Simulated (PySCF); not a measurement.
# C₇H₈O (SMILES C#CC(=O)[C@H](C)C=C): what the fields show

Input file:

```
{"job": {"kind": "uv", "xc": "wB97X-D", "basis": "def2-SVPD", "nstates": 8, "ntriplets": 3}, "charge": 0, "multiplicity": 1}
C      2.369505    -1.383927    -1.447221
C      1.812527    -0.843405    -0.530773
C      1.169954    -0.183345     0.575083
O      1.559563    -0.266895     1.711861
C     -0.073298     0.593815     0.146379
C     -0.476314     1.603069     1.216903
C     -1.142441    -0.442524    -0.066908
C     -1.528141    -0.881241    -1.250304
H      2.848545    -1.857872    -2.253517
H      0.141899     1.093905    -0.803327
H      0.294152     2.362741     1.328104
H     -0.600592     1.101535     2.173808
H     -1.411583     2.086872     0.945306
H     -1.579586    -0.837329     0.840287
H     -2.293621    -1.630672    -1.355460
H     -1.098169    -0.505783    -2.164486
```

Launched as:

```sh
OMP_NUM_THREADS=1 python probes_run.py task.json out
```

Geometry: GFN2-xTB.

The calculation used PySCF 2.14.0, wB97X-D/def2-SVPD, SCF density, gas phase.

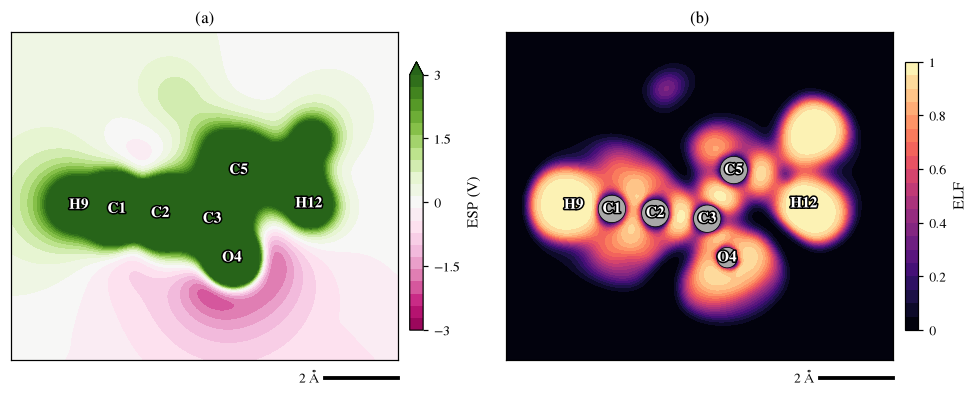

Figure 1. (a) electrostatic potential; (b) electron localisation function on the plane of atoms O4, C3 and C5. Grey discs cover the atomic cores in the ELF map.

What does the map show?

The plane passes through C, O and H nuclei.
C–C (1.20 Å): the ELF peaks at about 0.85 between the atoms: a short, multiple covalent bond.
C–O (1.20 Å): the ELF peaks at about 0.85 between the atoms (a multiple bond).
C–H (1.05 Å): the ELF climbs to about 1 towards the hydrogen, as it does in any bond to H: a covalent bond by its length.
The ELF also peaks beside O4, away from the bonds: lone-pair regions.
In this plane, outside the dense part of the molecule, the potential is most negative (−2.1 V) near O4.

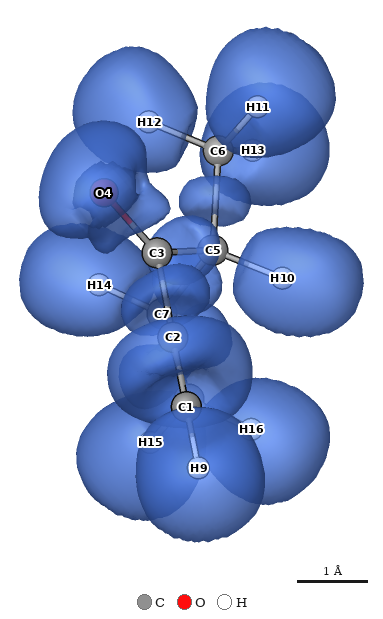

Figure 2. Isosurface of the ELF at 0.75 (blue), seen at an oblique angle. Core shells and regions of very low density are left out.

Describe the localisation domains.

The ELF exceeds this value in six regions between bonded C–C atoms (shared pairs), eight regions around hydrogen nuclei and one region on O in which the atom's valence shell and bonds are merged.

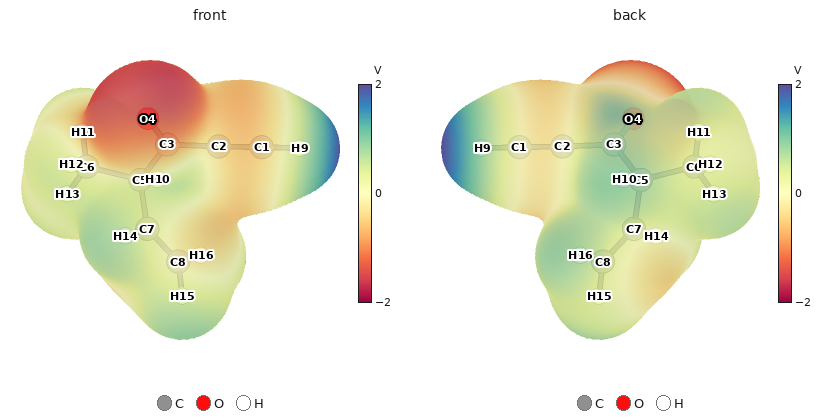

Figure 3. The molecular electrostatic potential painted on the density surface at 0.002 e/bohr³, seen from the front and from behind; red is negative and blue positive.

Which sites attract a positive test charge, and which a negative one?

A positive charge is drawn to the negative regions and a negative charge to the positive ones. The most negative region (about −1.7 V, or −39 kcal/mol for a unit charge) lies over O4, the most positive (about +1.9 V, or +44 kcal/mol for a unit charge) over H9. O4 is a likely acceptor of a hydrogen bond.

What dipole moment does the calculation give?

Its dipole moment is 3.01 D.

Cost: the TDDFT wB97X-D/def2-SVPD run behind this (16 atoms in its input) took 2.2 min (wall time) on one thread (processor not recorded).
